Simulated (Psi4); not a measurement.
## Geometry relaxation of SnH3Cl (part 1 of 4)

SnH3Cl, SMILES [Cl][SnH3], computed with TPSS/3-21G, RKS (Psi4 1.11).

The geometry comes from this level: PBE0-D4/def2-TZVP.

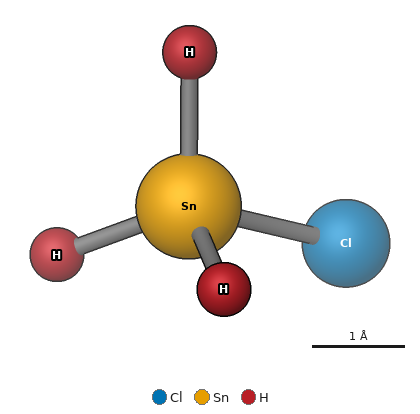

**Figure 1.** The input geometry (ball-and-stick view, seen at a tilt). Sticks mark near contacts.

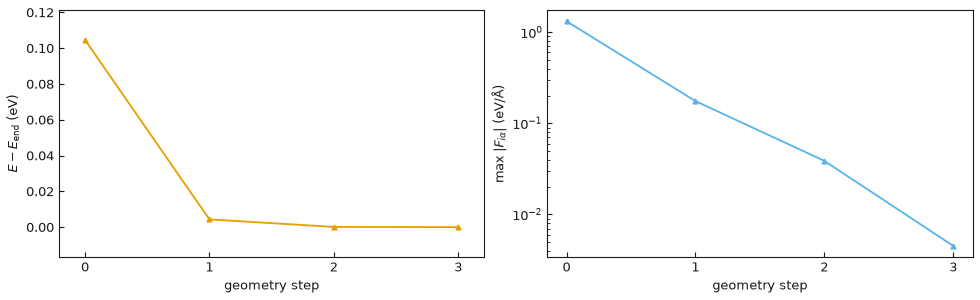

**Figure 2.** Progress of the relaxation, step by step (steps are counted from 0).

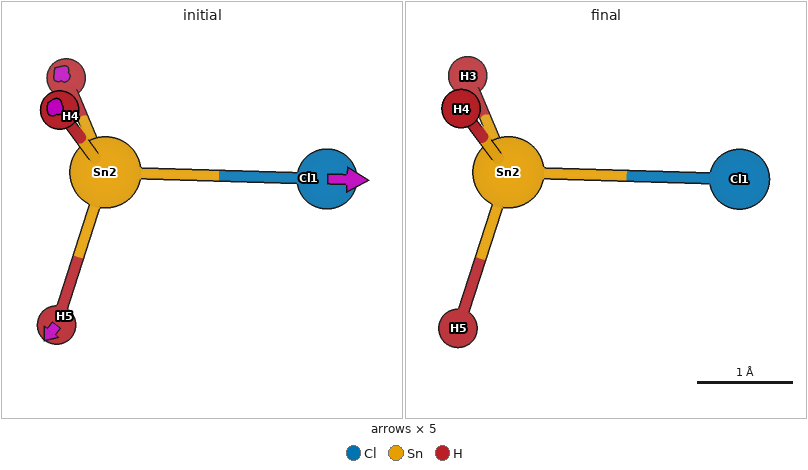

**Figure 3.** Before (left) and after (right) the relaxation, at one scale (ball-and-stick view, seen at a tilt). The pink arrows give the displacements, magnified 5 times. The energy falls by 0.105 eV in 3 geometry steps. The largest force component goes from 1.3 to 0.0045 eV/Å. Cl1 moves most after the best rigid fit: 0.090 Å. By element the largest moves are Cl 0.090 Å, H 0.045 Å, Sn 0.010 Å. Distances before and after: Cl1–Sn2 2.334 → 2.435 Å, Sn2–H3 1.700 → 1.739 Å. (Atoms are counted from 1 in the order of the input.)

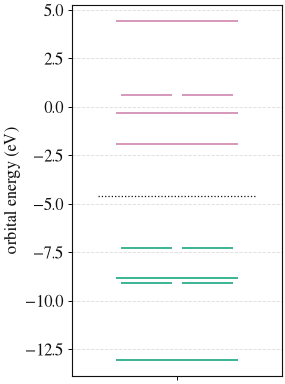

**Figure 4.** Orbital energies near the frontier; the dotted line parts filled from empty levels, and levels within 0.02 eV of each other stand side by side. Highest filled −7.28 eV, lowest empty −1.94 eV, 5.34 eV apart.

The input that produced these results follows, with the program's output.

### Input (clh3sn.py)
```python
import psi4

psi4.set_memory('1600 MB')
psi4.set_num_threads(1)
psi4.set_output_file('output.dat', False)

m = psi4.geometry("""
Cl    -3.47596223     0.62814496     1.94622894
Sn     0.31917474    -0.08409281    -0.18424830
H     -0.22771200     0.68578161    -3.25486428
H      0.98775985    -3.20157400     0.20994857
H      2.49103698     1.83284537     1.20451143
units au
symmetry c1
""")

psi4.set_options({
    'geom_maxiter': 60,
    'scf_type': 'pk',
})

result = psi4.optimize('tpss/3-21G')
print('E =', round(result, 9))
m.save_xyz_file('final.xyz', False)
for k, v in sorted(psi4.core.scalar_variables().items()):
    print(f'{k:45s} {v:18.10f}')
```

Command:
```bash
python clh3sn.py
```

### Output
```
Psi4 1.11 release

gradient() will perform analytic gradient computation.

   => Loading Basis Set <=

    Name: 3-21G
    Role: ORBITAL
    Keyword: BASIS

         ---------------------------------------------------------
                                   SCF
                              RKS Reference
                        1 Threads,   1525 MiB Core
         ---------------------------------------------------------

  ==> Geometry <==

    Molecular point group: c1
    Full point group: C1

    Geometry (in Bohr), charge = 0, multiplicity = 1:

       Center              X                  Y                   Z               Mass
    ------------   -----------------  -----------------  -----------------  -----------------
         CL          -2.969268725517     0.557247605618     1.666860104777    34.968852682000
         SN           0.825868244483    -0.154990164382    -0.463617135223   119.902201630000
         H            0.278981504483     0.614884255618    -3.534233115223     1.007825032230
         H            1.494453354483    -3.272471354382    -0.069420265223     1.007825032230
         H            2.997730484483     1.761948015618     0.925142594777     1.007825032230

  Running in c1 symmetry.

  Rotational constants: A =      2.08899  B =      0.10916  C =      0.10916 [cm^-1]
  Rotational constants: A =  62626.32731  B =   3272.48304  C =   3272.47960 [MHz]
  Nuclear repulsion =  248.307005170136762

  Charge       = 0
  Multiplicity = 1
  Electrons    = 70
  Nalpha       = 35
  Nbeta        = 35

  ==> Algorithm <==

  SCF Algorithm Type is PK.
  DIIS enabled.
  MOM disabled.
  Fractional occupation disabled.
  Guess Type is SAD.
  Energy threshold   = 1.00e-08
  Density threshold  = 1.00e-08
  Integral threshold = 1.00e-12

  ==> Primary Basis <==

  Basis Set: 3-21G
    Blend: 3-21G
    Number of shells: 26
    Number of basis functions: 52
    Number of Cartesian functions: 52
    Spherical Harmonics?: false
    Max angular momentum: 2

  ==> DFT Potential <==

   => LibXC <=

    Version 7.1.2

   => Composite Functional: TPSS <=

    TPSS Meta-GGA XC Functional

    Deriv               =              1
    GGA                 =           TRUE
    Meta                =           TRUE

    Exchange Hybrid     =          FALSE
    MP2 Hybrid          =          FALSE

   => Exchange Functionals <=

    1.0000   XC_MGGA_X_TPSS

   => Correlation Functionals <=

    1.0000   XC_MGGA_C_TPSS

   => LibXC Density Thresholds  <==

    XC_MGGA_C_TPSS:  1.00E-15
    XC_MGGA_X_TPSS:  1.00E-15

   => Molecular Quadrature <=

    Radial Scheme          =       TREUTLER
    Pruning Scheme         =           NONE
    Nuclear Scheme         =       TREUTLER

    Blocking Scheme        =         OCTREE
    BS radius alpha        =              1
    Pruning alpha          =              1
    Radial Points          =             75
    Spherical Points       =            302
    Total Points           =         107881
    Total Blocks           =            869
    Max Points             =            256
    Max Functions          =             50
    Weights Tolerance      =       1.00E-15

  ==> Integral Setup <==

  Using in-core PK algorithm.
   Calculation information:
      Number of atoms:                   5
      Number of AO shells:              26
      Number of primitives:             57
      Number of atomic orbitals:        52
      Number of basis functions:        52

      Integral cutoff                 1.00e-12
      Number of threads:                 1

  Performing in-core PK
  Using 1900262 doubles for integral storage.
  We computed 52815 shell quartets total.
  Whereas there are 61776 unique shell quartets.

  ==> DiskJK: Disk-Based J/K Matrices <==

    J tasked:                  Yes
    K tasked:                   No
    wK tasked:                  No
    Memory [MiB]:              876
    Schwarz Cutoff:          1E-12

  Cached 100.0% of DFT collocation blocks in 0.262 [GiB].

  Minimum eigenvalue in the overlap matrix is 1.2678858562E-03.
  Reciprocal condition number of the overlap matrix is 2.9407243517E-04.
    Using symmetric orthogonalization.

  ==> Pre-Iterations <==

  SCF Guess: Superposition of Atomic Densities via on-the-fly atomic UHF (no occupation information).

   -------------------------
    Irrep   Nso     Nmo
   -------------------------
     A         52      52
   -------------------------
    Total      52      52
   -------------------------

  ==> Iterations <==

                        Total Energy        Delta E     RMS |[F,P]|

   @RKS iter SAD: -6454.45927699242930   -6.45446e+03   0.00000e+00
   @RKS iter   1: -6458.50039361386916   -4.04112e+00   1.30041e-02 DIIS/ADIIS
   @RKS iter   2: -6458.62329775159560   -1.22904e-01   6.74393e-03 DIIS/ADIIS
   @RKS iter   3: -6458.71273775247028   -8.94400e-02   1.33061e-03 DIIS/ADIIS
   @RKS iter   4: -6458.71643065701574   -3.69290e-03   4.80700e-04 DIIS/ADIIS
   @RKS iter   5: -6458.71684750660734   -4.16850e-04   1.36528e-04 DIIS/ADIIS
   @RKS iter   6: -6458.71688530850497   -3.78019e-05   6.99270e-06 DIIS
   @RKS iter   7: -6458.71688546862515   -1.60120e-07   8.96192e-07 DIIS
   @RKS iter   8: -6458.71688547088888   -2.26373e-09   1.89554e-08 DIIS
   @RKS iter   9: -6458.71688547088797    9.09495e-13   2.34448e-09 DIIS
  Energy and wave function converged.

  ==> Post-Iterations <==

   Electrons on quadrature grid:
      Ntotal   =   70.0000074537 ; deviation = 7.454e-06

    Orbital Energies [Eh]
    ---------------------

    Doubly Occupied:

       1A   -1023.037269     2A   -151.141441     3A   -140.806018
       4A   -140.805158     5A   -140.805158     6A   -100.267266
       7A    -29.233655     8A    -24.887206     9A    -24.884399
      10A    -24.884398    11A    -17.567889    12A    -17.566387
      13A    -17.566387    14A    -17.564865    15A    -17.564864
      16A     -9.153079    17A     -6.940881    18A     -6.931560
      19A     -6.931560    20A     -4.646326    21A     -3.216704
      22A     -3.210415    23A     -3.210415    24A     -1.062761
      25A     -1.056956    26A     -1.056955    27A     -1.051958
      28A     -1.051956    29A     -0.745671    30A     -0.482784
      31A     -0.337354    32A     -0.337349    33A     -0.329986
      34A     -0.271722    35A     -0.271720

    Virtual:

      36A     -0.055225    37A      0.006107    38A      0.031716
      39A      0.031728    40A      0.159012    41A      0.189118
      42A      0.189119    43A      0.209803    44A      0.557408
      45A      0.605102    46A      0.605105    47A      0.726932
      48A      1.049276    49A      1.049283    50A      1.085777
      51A      2.550719    52A    207.367230

    Final Occupation by Irrep:
              A
    DOCC [    35 ]
    NA   [    35 ]
    NB   [    35 ]

  @RKS Final Energy: -6458.71688547088797

   => Energetics <=

    Nuclear Repulsion Energy =            248.3070051701367618
    One-Electron Energy =               -9403.7264247230705223
    Two-Electron Energy =                2886.7399272304819533
    DFT Exchange-Correlation Energy =    -190.0373931484352283
    Empirical Dispersion Energy =           0.0000000000000000
    VV10 Nonlocal Energy =                  0.0000000000000000
    Total Energy =                      -6458.7168854708879735

Computation Completed

Properties will be evaluated at   0.000000,   0.000000,   0.000000 [a0]

Properties computed using the SCF density matrix

 Multipole Moments:

 ------------------------------------------------------------------------------------
     Multipole            Electronic (a.u.)      Nuclear  (a.u.)        Total (a.u.)
 ------------------------------------------------------------------------------------

 L = 1.  Multiply by 2.5417464519 to convert [e a0] to [Debye]
 Dipole X            :          5.4935418           -4.4129908            1.0805510
 Dipole Y            :         -1.0307791            0.8280620           -0.2027171
 Dipole Z            :         -3.0838116            2.4772542           -0.6065574
 Magnitude           :                                                    1.2556260

 ------------------------------------------------------------------------------------

	total time  =          8 seconds =       0.13 minutes

         ------------------------------------------------------------
                                   SCF GRAD
         ------------------------------------------------------------

  ==> Geometry <==

    Molecular point group: c1
    Full point group: C1

    Geometry (in Bohr), charge = 0, multiplicity = 1:

       Center              X                  Y                   Z               Mass
    ------------   -----------------  -----------------  -----------------  -----------------
         CL          -2.969268725517     0.557247605618     1.666860104777    34.968852682000
         SN           0.825868244483    -0.154990164382    -0.463617135223   119.902201630000
         H            0.278981504483     0.614884255618    -3.534233115223     1.007825032230
         H            1.494453354483    -3.272471354382    -0.069420265223     1.007825032230
         H            2.997730484483     1.761948015618     0.925142594777     1.007825032230

  Nuclear repulsion =  248.307005170136762

  ==> Basis Set <==

  Basis Set: 3-21G
    Blend: 3-21G
    Number of shells: 26
    Number of basis functions: 52
    Number of Cartesian functions: 52
    Spherical Harmonics?: false
    Max angular momentum: 2

  ==> DirectJKGrad: Integral-Direct SCF Gradients <==

    Gradient:                    1
    J tasked:                  Yes
    K tasked:                   No
    wK tasked:                  No
    Integrals threads:           1
    Schwarz Cutoff:          1E-12

   => Molecular Quadrature <=

    Radial Scheme          =       TREUTLER
    Pruning Scheme         =           NONE
    Nuclear Scheme         =       TREUTLER

    Blocking Scheme        =         OCTREE
    BS radius alpha        =              1
    Pruning alpha          =              1
    Radial Points          =             75
    Spherical Points       =            302
    Total Points           =         107881
    Total Blocks           =            869
    Max Points             =            256
    Max Functions          =             50
    Weights Tolerance      =       1.00E-15

  -Total Gradient:
     Atom            X                  Y                   Z
    ------   -----------------  -----------------  -----------------
       1        0.025711225586    -0.004826455495    -0.014434576882
       2       -0.015648708371     0.002954915450     0.008785701753
       3        0.001253190873    -0.002541335805     0.011006435180
       4       -0.002947768458     0.010916593965    -0.001010329153
       5       -0.008143415035    -0.006525856730    -0.004474186787

	total time  =          2 seconds =       0.03 minutes

    			-----------------------------------------

    			 OPTKING 3.0: for geometry optimizations

    			        with contributions from

    			-----------------------------------------

	                            ===> Fragment 1 <==

	 Z (Atomic Numbers)          Masses                          Geom
	      17.000000            34.968853         -2.96926873  0.55724761  1.66686010
	      50.000000            119.902202         0.82586824 -0.15499016 -0.46361714
	       1.000000             1.007825          0.27898150  0.61488426 -3.53423312
	       1.000000             1.007825          1.49445335 -3.27247135 -0.06942027
	       1.000000             1.007825          2.99773048  1.76194802  0.92514259

	 - Coordinate -           - BOHR/RAD -       - ANG/DEG -
	 R(1,2)           =         4.410134           2.333742
	 R(2,3)           =         3.212549           1.700008
	 R(2,4)           =         3.212645           1.700058
	 R(2,5)           =         3.212521           1.699993
	 B(1,2,3)         =         1.850994         106.054136
	 B(1,2,4)         =         1.850978         106.053221
	 B(1,2,5)         =         1.851029         106.056152
	 B(3,2,4)         =         1.966281         112.659598
	 B(3,2,5)         =         1.966315         112.661556
	 B(4,2,5)         =         1.966323         112.661992
	 O(1,2,3,4)       =         1.048588          60.079684
	 O(1,2,3,5)       =        -1.048522         -60.075908
	 O(1,2,4,5)       =         1.048535          60.076635
	 O(3,2,1,4)       =        -0.983194         -56.332846
	 O(3,2,1,5)       =         0.983137          56.329622
	 O(3,2,4,5)       =        -0.802459         -45.977501
	 O(4,2,1,3)       =         0.983201          56.333241
	 O(4,2,1,5)       =        -0.983144         -56.329976
	 O(4,2,3,5)       =         0.802455          45.977313
	 O(5,2,1,3)       =        -0.983122         -56.328751
	 O(5,2,1,4)       =         0.983121          56.328710
	 O(5,2,3,4)       =        -0.802441         -45.976467

	        --- Internal Coordinate Step in ANG or DEG, aJ/ANG or AJ/DEG ---
	-------------------------------------------------------------------------------
	           Coordinate      Previous         Force          Change          New
	           ----------      --------        ------          ------        ------
	               R(1,2)       2.33374        0.24573        0.10920       2.44294
	               R(2,3)       1.70001        0.09358        0.05280       1.75281
	               R(2,4)       1.70006        0.09344        0.05272       1.75278
	               R(2,5)       1.69999        0.09351        0.05276       1.75275
	             B(1,2,3)     106.05414        0.00002        0.20984     106.26397
	             B(1,2,4)     106.05322        0.00002        0.20710     106.26032
	             B(1,2,5)     106.05615        0.00001        0.19545     106.25160
	             B(3,2,4)     112.65960       -0.00001       -0.18174     112.47786
	             B(3,2,5)     112.66156       -0.00001       -0.17497     112.48658
	             B(4,2,5)     112.66199       -0.00001       -0.17504     112.48695
	           O(1,2,3,4)      60.07968       -0.00003       -0.33801      59.74168
	           O(1,2,3,5)     -60.07591        0.00003        0.32933     -59.74658
	           O(1,2,4,5)      60.07663       -0.00002       -0.32656      59.75007
	           O(3,2,1,4)     -56.33285        0.00001        0.09040     -56.24244
	           O(3,2,1,5)      56.32962       -0.00001       -0.09210      56.23752
	           O(3,2,4,5)     -45.97750       -0.00004       -0.53639     -46.51390
	           O(4,2,1,3)      56.33324       -0.00001       -0.08921      56.24404
	           O(4,2,1,5)     -56.32998        0.00001        0.08964     -56.24034
	           O(4,2,3,5)      45.97731        0.00004        0.53642      46.51374
	           O(5,2,1,3)     -56.32875        0.00001        0.08584     -56.24291
	           O(5,2,1,4)      56.32871       -0.00001       -0.08457      56.24414
	           O(5,2,3,4)     -45.97647       -0.00004       -0.53346     -46.50993
	-------------------------------------------------------------------------------

	                                 ==> Convergence Check <==

	Measures of convergence in internal coordinates in au.

	Criteria marked as inactive (o), active & met (*), and active & unmet ( ).
```

The Psi4 run behind this (5 atoms in its input) needed 37 s of wall time on one thread of AMD EPYC 7R43 (Zen 3). The host was shared with other jobs, which can slow a run.
